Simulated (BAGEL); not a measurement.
# CH5AlO (SMILES [CH3][AlH][OH]) at HF/STO-3G (density fitting with qzvpp-jkfit)

What is the energy change on altering one bond length of CH5AlO at HF/STO-3G (density fitting with qzvpp-jkfit)? 

Program for the calculation: BAGEL 1.2.2.

27 further runs of the same task are left out: 2 that didn't finish, 25 set aside as unsound or not needed.

### Step 1. The molecule

CH5AlO: 8 atoms, total charge 0, spin state singlet. SMILES: `[CH3][AlH][OH]`. The shape is that of a PBE0-D4/def2-TZVP optimisation. This is one conformer, not always the lowest.

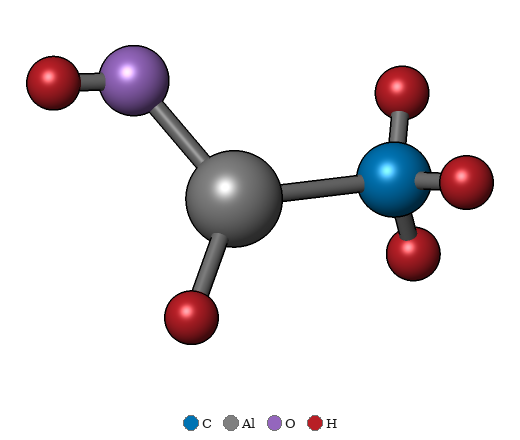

Viewed from a chosen angle; carbon blue, aluminium grey, oxygen purple, hydrogen red.

### Step 2. A single-point energy at HF/STO-3G (density fitting with qzvpp-jkfit)

calc.json reads:

```json
{ "bagel": [

{
  "title": "molecule",
  "basis": "sto-3g",
  "df_basis": "qzvpp-jkfit",
  "angstrom": true,
  "geometry": [
    { "atom": "C", "xyz": [   -0.777900,    0.982200,   -0.070900 ] },
    { "atom": "Al", "xyz": [    0.579700,   -0.394200,   -0.239900 ] },
    { "atom": "O", "xyz": [    0.544600,   -1.676400,    0.876800 ] },
    { "atom": "H", "xyz": [   -0.325100,    1.954500,    0.149300 ] },
    { "atom": "H", "xyz": [   -1.491400,    0.755400,    0.724300 ] },
    { "atom": "H", "xyz": [   -1.335700,    1.105000,   -1.004800 ] },
    { "atom": "H", "xyz": [    1.716800,   -0.394500,   -1.350200 ] },
    { "atom": "H", "xyz": [    1.181200,   -2.389100,    0.859500 ] }
  ]
},
{
  "title": "hf"
},
{
  "title": "print",
  "file": "orbitals.molden",
  "orbitals": true
}

]}
```

Started as:

```bash
$ BAGEL_NUM_THREADS=1 BAGEL calc.json > calc.out
```

The log of the run:

```text
* using 1 threads per process

  ===============================================================
  ===============================================================

  *** Geometry ***

  { "atom" : "C", "xyz" : [     -1.470018,      1.856089,     -0.133982 ] },
  { "atom" : "Al", "xyz" : [      1.095474,     -0.744930,     -0.453345 ] },
  { "atom" : "O", "xyz" : [      1.029145,     -3.167937,      1.656912 ] },
  { "atom" : "H", "xyz" : [     -0.614350,      3.693470,      0.282136 ] },
  { "atom" : "H", "xyz" : [     -2.818338,      1.427499,      1.368729 ] },
  { "atom" : "H", "xyz" : [     -2.524107,      2.088147,     -1.898797 ] },
  { "atom" : "H", "xyz" : [      3.244282,     -0.745497,     -2.551508 ] },
  { "atom" : "H", "xyz" : [      2.232144,     -4.514745,      1.624220 ] },

  Number of auxiliary basis functions:      370

  Since a DF basis is specified, we compute 2- and 3-index integrals:
    o Being stored without compression. Storage requirement is 0.002 GB

  Number of basis functions:       24
  Number of electrons      :       32

    * METHOD: MOLECULE                             0.09

  *** RHF ***

  === Nuclear Repulsion ===
    98.9765195895

      * DIIS with orbital gradients will be used.

  === RHF iteration (sto-3g) ===
      0       -353.13044460          0.01948745           0.01
      1       -353.20222499          0.00557485           0.01
      2       -353.20791283          0.00104416           0.01
      3       -353.20823628          0.00006697           0.01
      4       -353.20823767          0.00002222           0.01
      5       -353.20823786          0.00000610           0.01
      6       -353.20823788          0.00000158           0.01
      7       -353.20823788          0.00000034           0.01
      8       -353.20823788          0.00000009           0.01
      9       -353.20823788          0.00000003           0.01
     10       -353.20823788          0.00000001           0.01
    * SCF iteration converged.

    * Permanent dipole moment:
           (   -0.343708,     0.073310,     0.274077) a.u.

    * METHOD: HF                                   0.14

    * METHOD: PRINT                                0.00

  ===============================================================
```

Wall time 0.36 s (1 thread of Arm Neoverse V1, shared host).

### Step 3. The distorted shape, same level

input.json reads:

```json
{ "bagel": [

{
  "title": "molecule",
  "basis": "sto-3g",
  "df_basis": "qzvpp-jkfit",
  "angstrom": true,
  "geometry": [
    { "atom": "C", "xyz": [   -0.845830,    0.836333,   -0.103935 ] },
    { "atom": "Al", "xyz": [    0.511770,   -0.540067,   -0.272935 ] },
    { "atom": "O", "xyz": [    0.476670,   -1.822267,    0.843765 ] },
    { "atom": "H", "xyz": [   -0.325100,    1.954500,    0.149300 ] },
    { "atom": "H", "xyz": [   -1.559330,    0.609533,    0.691265 ] },
    { "atom": "H", "xyz": [   -1.403630,    0.959133,   -1.037835 ] },
    { "atom": "H", "xyz": [    1.648870,   -0.540367,   -1.383235 ] },
    { "atom": "H", "xyz": [    1.113270,   -2.534967,    0.826465 ] }
  ]
},
{
  "title": "hf"
},
{
  "title": "print",
  "file": "orbitals.molden",
  "orbitals": true
}

]}
```

Started as:

```bash
$ BAGEL_NUM_THREADS=1 BAGEL input.json > input.out
```

The log of the run:

```text
* using 1 threads per process

  ===============================================================
  ===============================================================

  *** Geometry ***

  { "atom" : "C", "xyz" : [     -1.598387,      1.580440,     -0.196409 ] },
  { "atom" : "Al", "xyz" : [      0.967105,     -1.020579,     -0.515772 ] },
  { "atom" : "O", "xyz" : [      0.900776,     -3.443586,      1.594485 ] },
  { "atom" : "H", "xyz" : [     -0.614350,      3.693470,      0.282136 ] },
  { "atom" : "H", "xyz" : [     -2.946707,      1.151850,      1.306302 ] },
  { "atom" : "H", "xyz" : [     -2.652476,      1.812499,     -1.961224 ] },
  { "atom" : "H", "xyz" : [      3.115913,     -1.021146,     -2.613935 ] },
  { "atom" : "H", "xyz" : [      2.103775,     -4.790393,      1.561793 ] },

  Number of auxiliary basis functions:      370

  Since a DF basis is specified, we compute 2- and 3-index integrals:
    o Being stored without compression. Storage requirement is 0.002 GB

  Number of basis functions:       24
  Number of electrons      :       32

    * METHOD: MOLECULE                             0.09

  *** RHF ***

  === Nuclear Repulsion ===
    98.3961861291

      * DIIS with orbital gradients will be used.

  === RHF iteration (sto-3g) ===
      0       -353.10974346          0.01955926           0.01
      1       -353.18216518          0.00564081           0.01
      2       -353.18797727          0.00108074           0.01
      3       -353.18832258          0.00007510           0.01
      4       -353.18832425          0.00002474           0.01
      5       -353.18832449          0.00000709           0.01
      6       -353.18832451          0.00000176           0.01
      7       -353.18832451          0.00000040           0.01
      8       -353.18832451          0.00000010           0.01
      9       -353.18832451          0.00000003           0.01
     10       -353.18832451          0.00000001           0.01
    * SCF iteration converged.

    * Permanent dipole moment:
           (   -0.324296,     0.112305,     0.281879) a.u.

    * METHOD: HF                                   0.15

    * METHOD: PRINT                                0.00

  ===============================================================
```

It took 0.36 s on 1 thread of Arm Neoverse V1, shared host.

### Step 4. What came out

Level: HF/STO-3G (density fitting with qzvpp-jkfit).

| quantity | value |
| --- | --- |
| first shape: total energy | -353.20824 Eh |
| first shape: dipole moment | 1.13 D |
| first shape: HOMO energy | -8.39 eV |
| first shape: LUMO energy | 9.59 eV |
| first shape: HOMO–LUMO gap | 17.98 eV |
| distorted shape: total energy | -353.18832 Eh |
| distorted shape: dipole moment | 1.13 D |
| distorted shape: HOMO energy | -8.40 eV |
| distorted shape: LUMO energy | 9.51 eV |
| distorted shape: HOMO–LUMO gap | 17.90 eV |
| energy change with the C1–H4 bond stretched from 1.095 to 1.259 Å | 0.542 eV |

**Reading.** With the C1–H4 bond stretched from 1.095 to 1.259 Å the energy rises by 0.54 eV (52.3 kJ/mol). The first shape isn't relaxed at this level, so the change isn't measured from a minimum. The minimal basis adds a large error of its own.
